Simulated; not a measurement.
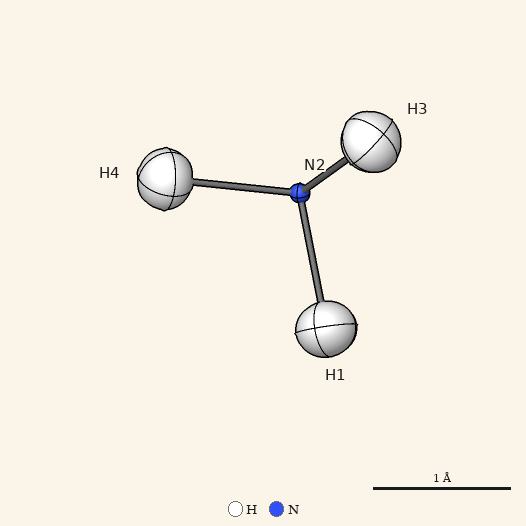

Displacement ellipsoids at the 50 % level, enlarged 2 times, from the internal vibrations of the free molecule (harmonic, no overall translation or rotation; no half-axis is drawn under 0.075 Å). Vibrations computed with RKS PBE0-D4/def2-TZVP. Temperature: 400 K.

Give the displacement parameters, one line for each set of equivalent atoms.

| atom | U_eq (Å²) | rms amplitudes (Å) |
| --- | --- | --- |
| H1, H3, H4 | 0.0052 | 0.066, 0.074, 0.075 |
| N2 | 0.00011 | 0.008, 0.008, 0.014 |

The PBE0-D4/def2-TZVP vibrational analysis behind this (4 atoms in its input) needed 3.2 s on 4 threads of AMD EPYC 7R13. The host was shared with other jobs. The program was a development build.
